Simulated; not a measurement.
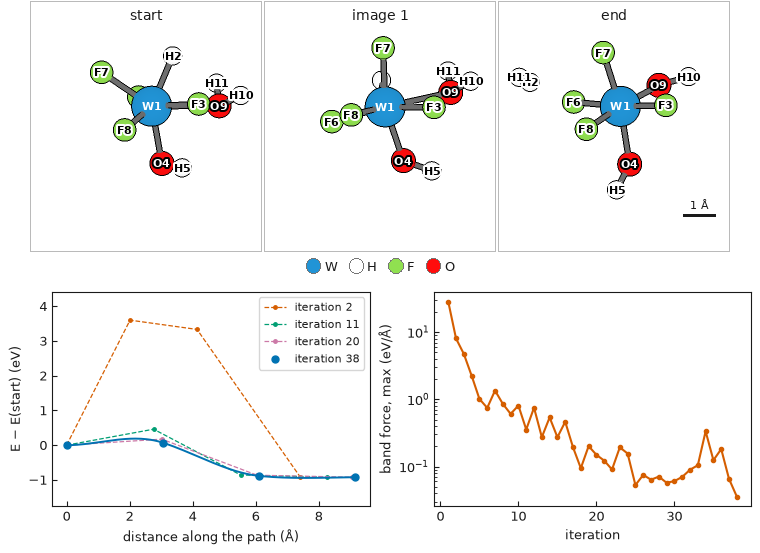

NEB run on WH₄O₂F₄, made up at the start of WH$_{2}$OF$_{4}$ and H2O. Images are numbered from 0 (start) to 3 (end). The plot follows the band through its iterations. The picture is a ball-and-stick view, seen at a tilt.

Computed with an electronic-structure code, RKS revPBE/def2-SVP. Run with 2 movable images; no climbing image; force threshold 0.05 eV/Å; iteration limit 60; starting path through a guess of the saddle point.

> Did the band converge, and can the barrier be trusted?

The run is converged, with reservations. The band converged in 38 iterations. The largest component of the band force went from 29 to 0.036 eV/Å. No image climbed, so unless symmetry puts the highest image on the saddle point, the true maximum along this path can be higher. So few images resolve the path coarsely. The first iteration put the highest image at 9.34 eV. Forward barrier 0.07 eV, backward barrier 0.99 eV, with image 1 at the top; the reaction energy is −0.92 eV.

Cost: 54 s on 4 threads of AMD EPYC 9R45 96-Core Processor (Zen 5), on a shared host, peak memory 0.22 GiB.
